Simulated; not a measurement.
## CH4F2NSi (charge +1): single-point calculation

- system: CH4F2NSi, charge +1
- method: CAM-B3LYP/def2-SVP, RKS

The geometry is that of the parent species in another charge or spin state. The geometry comes from this level: PBE0-D4/def2-TZVP.

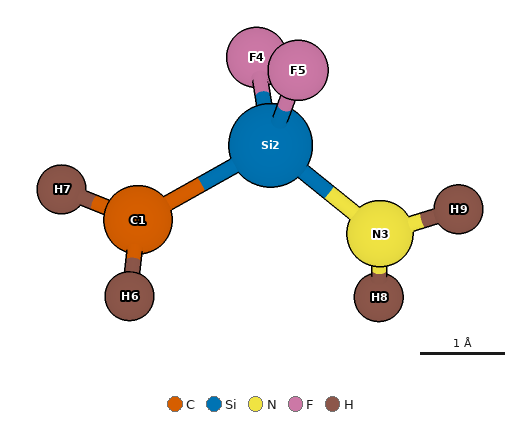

The structure as given in the input (ball-and-stick view, seen on its broad side; atoms are numbered from 1 in the order of the input). Bond lengths as drawn: C–H 1.08 Å, C–Si 1.82 Å, F–Si 1.59 Å, H–N 1.01 Å and N–Si 1.69 Å.

### Input
```yaml
crystal:
  periodic: [false, false, false]
  atoms:
    - {symbol: C, position_ang: [-0.763100, 1.160900, -0.667300]}
    - {symbol: Si, position_ang: [0.513100, -0.062600, -0.222300]}
    - {symbol: "N", position_ang: [0.040900, -1.027100, 1.079700]}
    - {symbol: F, position_ang: [0.867500, -0.865400, -1.552600]}
    - {symbol: F, position_ang: [1.891100, 0.605000, 0.209000]}
    - {symbol: H, position_ang: [-1.341000, 1.694200, 0.079700]}
    - {symbol: H, position_ang: [-0.975600, 1.430100, -1.696400]}
    - {symbol: H, position_ang: [-0.863600, -1.465700, 1.112900]}
    - {symbol: H, position_ang: [0.719500, -1.515700, 1.640200]}
basis:
  gaussian:
    orbitals: def2-SVP
hamiltonian:
  xc: {name: CAM-B3LYP}
total_charge: 1
output: {orbitals: {seedname: orbitals}}
accuracy: high
```

Launched with:
```bash
dft run molecule.yaml --threads 1 --pin off --max-ram 3480MiB --events-out events.jsonl --progress --plain --runs-dir runs
```

### What the program printed
```
Functional definition: CAM-B3LYP
  name "CAM-B3LYP"
  parameter alpha = 0.19
  parameter beta = 0.46
  parameter omega = 0.33/bohr
  parameter ac = 0.81
  exchange = (1 - alpha - beta)*b88_x + beta*b88_x_sr(omega) + alpha*exact_x + beta*exact_x_lr(omega)
  correlation = (1 - ac)*vwn5_c + ac*lyp_c
2079 factors; integrals over basis functions are off by at most 3.8e-9 eV
406 factors; integrals over basis functions are off by at most 2.3e-9 eV
mean field evaluation 1: about -15872.1369 eV, gradient 8.7e1 eV
mean field evaluation 2: about -15830.3104 eV, gradient 1.4e2 eV
mean field evaluation 4: about -15884.4045 eV, gradient 1.3e1 eV
mean field evaluation 8: about -15885.0903 eV, gradient 9.5e-1 eV
mean field evaluation 16: about -15885.0908 eV, gradient 4.4e-1 eV
mean field evaluation 32: about -15884.4435 eV, gradient 7.1e0 eV
mean field -15885.10438236 eV, -583.7668187414 hartree, gradient 2.1e-8 eV, S^2 0.000000; 2 other end points of the search recorded, 0 dependent functions left out
reference -15885.10440037 eV, -583.7668194032 hartree; 24, 24 occupied and 70, 70 virtual orbitals, 2079 factors
Total energy: -15885.10440037 eV, -583.7668194032 hartree
```

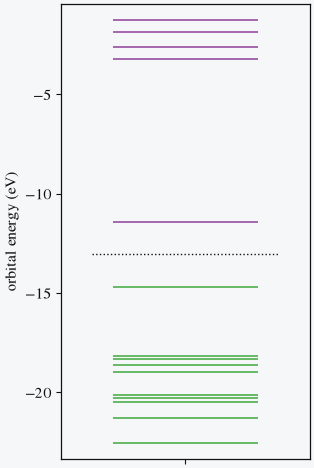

Orbital energies near the frontier; the dotted line parts filled from empty levels, and levels within 0.02 eV of each other stand side by side. Highest filled −14.70 eV, lowest empty −11.42 eV, 3.28 eV apart.

### Key numbers

| quantity | value |
| --- | --- |
| outcome | converged |
| total energy | −583.766819 hartree |
| basis functions | 94 |
| SCF solution under orbital rotations | stable |
| HOMO | −14.70 eV |
| LUMO | −11.42 eV |
| hardware | 1 thread of Arm Neoverse V2, 24 GiB of memory available, shared host |
| wall time | 15 s |
| peak memory | 0.37 GiB |
